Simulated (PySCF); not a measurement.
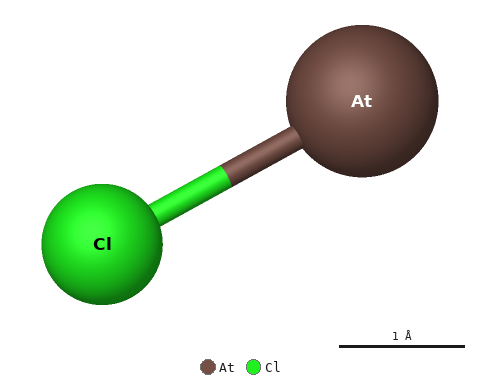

A diatomic species, drawn at its PBE0/cc-pVTZ(-PP) bond length. The species is neutral and a spin singlet. Program: PySCF 2.14.0; At cc-pVTZ-PP with ECP60, Cl cc-pV(T+d)Z; scalar-relativistic core potentials.

Give the equilibrium distance, the harmonic wavenumber and the dissociation energy to ground-configuration atoms with PBE0/cc-pVTZ(-PP).

The species is AtCl.

```
            level  r_e (Å)  ω_e (cm⁻¹)  D_e (eV)
PBE0/cc-pVTZ(-PP)    2.410         370      2.32
```
